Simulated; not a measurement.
# Layer-resolved density of states of H/Nb(100)

The density of states of H/Nb(100), projected onto the atoms of each layer (PBE, 5 × 5 k-points in the plane). Symbols along the top name the layers, the dashed line is the Fermi level. The brightest or darkest 1 % of values share one colour.

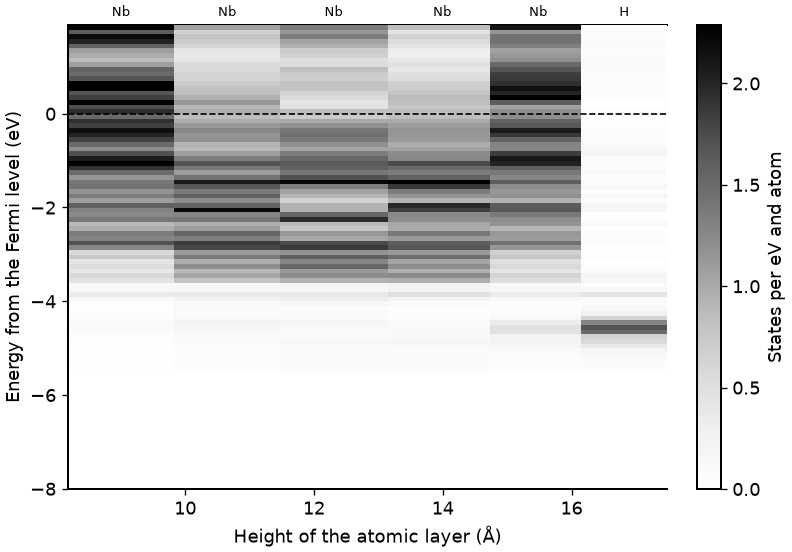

The filled H states in this window gather around −4.6 eV: 70 % of them lie within 0.75 eV of it. Within 1 eV of the Fermi level the Nb layer at 9.0 Å has the most states, 1.99 per eV and atom, and the H layer at 16.8 Å (one atom a cell, where full layers have four) the fewest, 0.08. There is one H atom to 43.6 Å² of surface. H sits on the upper face alone, at bridge sites; whether it would rather sit elsewhere isn't told here. The lower face is bare. Only some of the empty bands were computed, so the map stops below the last of them and may lack states near its top.

Measured cost: 8.2 min on 4 threads of Arm Neoverse V1, shared host (relaxation of atoms and DOS, PBE, Nb20H, 21 atoms, k-mesh 5×5×1, cutoff 420 eV).
